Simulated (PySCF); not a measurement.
C2H10Ga2Se2

Input

```
{"job": {"kind": "uv", "xc": "wB97X-D", "basis": "def2-SVPD", "ip": false, "nstates": 15}, "charge": 0, "multiplicity": 1}
Ga    -0.356328    -1.121501     1.169954
H      0.019104    -0.715465     2.637467
H     -1.018988    -2.450387     0.666459
Se    -1.688946     0.823423     0.291759
C     -1.264831     2.140673     1.680622
Ga     0.333928     1.114492    -1.168714
H      0.996412     2.450665    -0.684448
H     -0.048422     0.691665    -2.629679
Se     1.674988    -0.818137    -0.276086
C      1.274937    -2.141840    -1.665528
H     -2.199283     2.647240     1.951657
H     -0.846157     1.628849     2.556055
H     -0.543086     2.867109     1.286893
H      0.856747    -1.636229    -2.544773
H      2.216702    -2.638615    -1.929620
H      0.558863    -2.875890    -1.275579
```

Command:

```sh
OMP_NUM_THREADS=1 python probes_run.py task.json out
```

Geometry: PBE0-D3(BJ)/def2-SVP.

Computed with PySCF, wB97X-D/def2-SVPD, SCF density, gas phase.

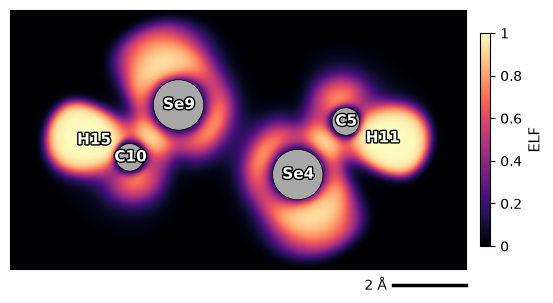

Figure 1. Electron localisation function on the plane of atoms Se9, C10 and H15. Grey discs cover the atomic cores.

**Read the bonding off the picture.**

The plane passes through Se, C and H nuclei. C–Se (1.96 Å): the ELF peaks at about 0.90 between the atoms, as expected for a covalent bond. C–H (1.10 Å): the ELF climbs to about 1 towards the hydrogen, as it does in any bond to H: a covalent bond by its length. The ELF also peaks beside Se4 and Se9, away from the bonds: lone-pair regions.

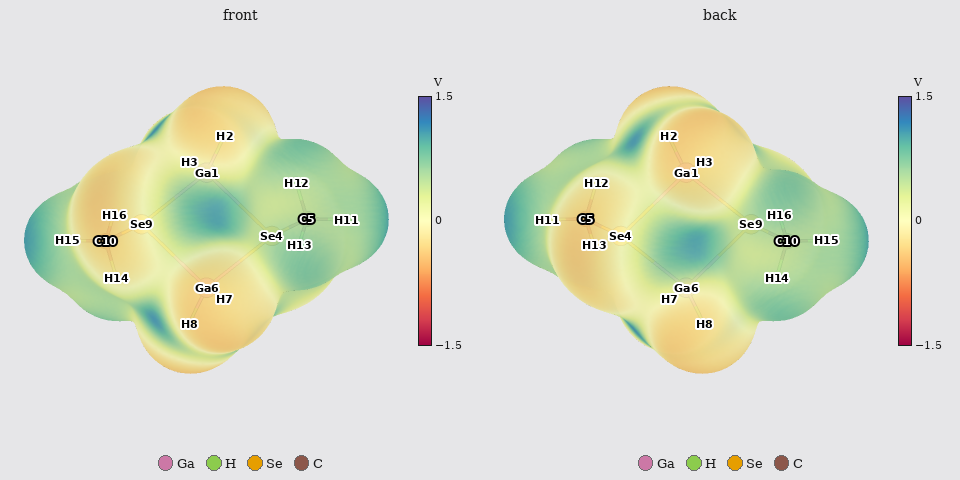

Figure 2. The electrostatic potential painted on the density surface at 0.002 e/bohr³, seen from the front and from behind; red is negative and blue positive.

**Describe the electrostatic potential map.**

The most negative region (about −0.4 V, or −9 kcal/mol for a unit charge) lies over the H and Se atoms, the most positive (about +1.1 V, or +25 kcal/mol for a unit charge) over Ga1, Ga6, H11 and H15.

**What dipole moment does the calculation give?**

Its dipole moment is zero.

Timing: the TDDFT wB97X-D/def2-SVPD run behind this (16 atoms in its input) took 5 min of wall time on one thread of Intel Xeon at 2.7 GHz, with a peak memory of 1.6 GiB. The host was shared with other jobs.
